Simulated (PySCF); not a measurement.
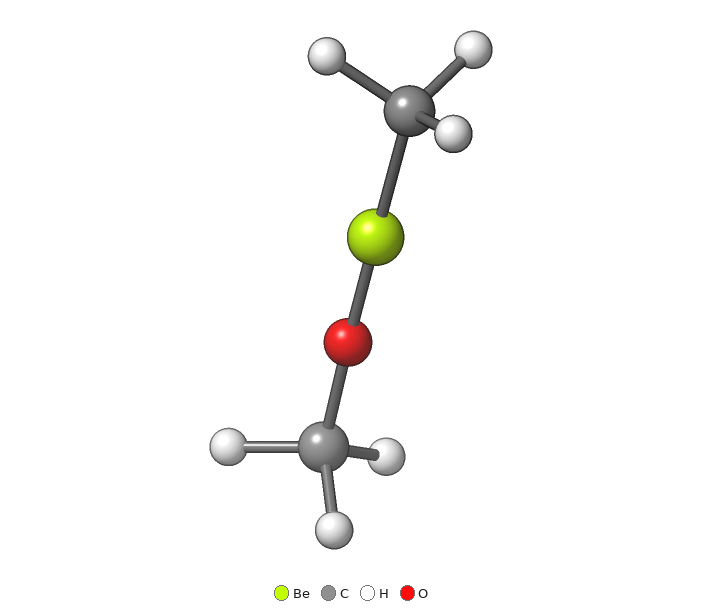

Rendered structure (ball-and-stick style). Every bond is drawn as one stick, whatever its order.

What is the molecular formula?

C₂H₆BeO, 10 atoms: 2 carbon, 6 hydrogen, 1 beryllium and 1 oxygen.

Count the bonded pairs by element.

6 C–H, 1 C–Be, 1 Be–O, 1 C–O.

Give a SMILES string for it.

[CH3][Be][O]C

More results for the same structure follow; atom numbers are the same in all pictures, views and colours differ. The computed structure is the end point of a PBE0-D3(BJ)/def2-SVP optimisation. No frequency run is at hand to confirm it as a minimum.

### Geometry

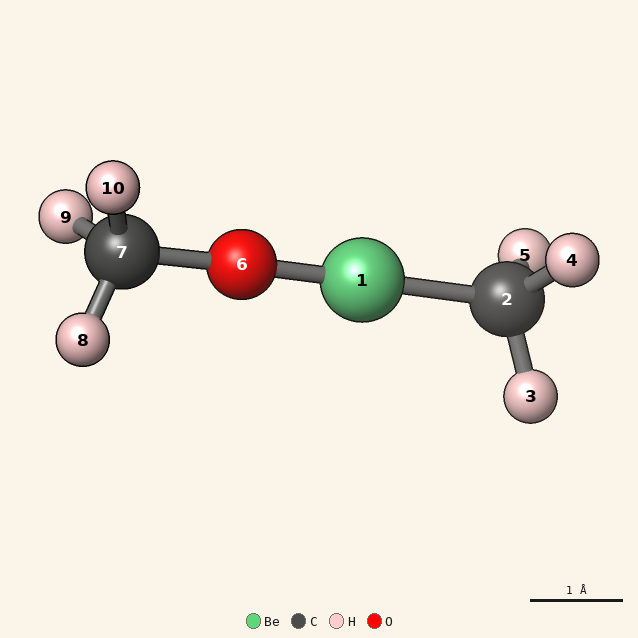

Numbered structure. No frequency run is at hand to confirm it as a minimum.

What are the angles C2–Be1–O6, Be1–C2–H3, Be1–C2–H4, Be1–C2–H5, Be1–O6–C7, O6–C7–H8, O6–C7–H10?

```csv
angle,degrees
C2–Be1–O6,179.7
Be1–C2–H3,112.0
Be1–C2–H4,112.1
Be1–C2–H5,112.0
Be1–O6–C7,178.5
O6–C7–H8,111.4
O6–C7–H10,111.4
```

### Levels of theory compared

No frequency run is at hand to confirm it as a minimum. Program: PySCF 2.14.0.

Compare HOMO energy (eV), HOMO–LUMO gap (eV) at these levels: B3LYP/pcJ-1; CAM-B3LYP/def2-SVPD; PBE0/pcSseg-1; ωB97X-D/pcSseg-1.

| level | HOMO energy (eV) | HOMO–LUMO gap (eV) |
| --- | --- | --- |
| B3LYP/pcJ-1 | −7.79 | 8.49 |
| CAM-B3LYP/def2-SVPD | −9.76 | 10.51 |
| PBE0/pcSseg-1 | −8.22 | 9.09 |
| ωB97X-D/pcSseg-1 | −10.13 | 12.73 |

### Core levels

No frequency run is at hand to confirm it as a minimum. Properties computed with delta-SCF UKS SCAN, pcX-2 on the ionised atom (unc-x2c-TZVPall on a metal), pcseg-1 elsewhere, spin-free X2C (PySCF 2.14.0).

Give the core-electron binding energies (to vacuum) of Be1 1s, C2 1s, O6 1s, C7 1s.

```json
{"atom": "Be1", "level": "1s", "binding energy (eV)": "119.8"}
{"atom": "C2", "level": "1s", "binding energy (eV)": "289.5"}
{"atom": "O6", "level": "1s", "binding energy (eV)": "537.8"}
{"atom": "C7", "level": "1s", "binding energy (eV)": "292.6"}
```

### Quadrupole coupling

No frequency run is at hand to confirm it as a minimum. Electric field gradients from the ground-state density, B3LYP/pcJ-1 (PySCF 2.14.0), non-relativistic apart from any core potentials.

Give the largest field-gradient component, the quadrupole coupling constant and the asymmetry for 17O at O6 (Q = −25.6 mb), 2H at H3 (Q = 2.86 mb), 2H at H4 (Q = 2.86 mb), 2H at H5 (Q = 2.86 mb), 2H at H8 (Q = 2.86 mb).

```csv
atom,V_zz (a.u.),e²qQ/h (MHz),η
O6,1.652,−9.94,0.00
H3,0.290,0.195,0.04
H4,0.290,0.195,0.04
H5,0.290,0.195,0.04
H8,0.269,0.181,0.08
```

### Charges

The questions are on Mulliken charges. No frequency run is at hand to confirm it as a minimum. Method: PBE0/pcSseg-1, gas phase (PySCF 2.14.0).

List the Mulliken charges.

```
atom  value (e)
 Be1       0.79
  C2      −0.75
  H3       0.14
  H4       0.14
  H5       0.14
  O6      −0.77
  C7       0.01
  H8       0.10
  H9       0.10
 H10       0.10
```

Mulliken values depend strongly on the basis set and can even reverse the polarity of a bond.

Timing: 6 timed runs behind this (inputs of 10 atoms) took 4.6 to 15 s of wall time each (median 7.8 s), on one thread (processor not recorded). Of these: wB97X-D/pcSseg-1 NMR shielding, 4.6 s; PBE0/pcSseg-1 NMR shielding, 4.8 s; B3LYP/pcJ-1 indirect spin-spin coupling, 6.6 s; TDDFT CAM-B3LYP/def2-SVPD, 9 s; PBE0-D3(BJ)/def2-SVP geometry optimisation, 12 s. Each time covers all that its run computed.
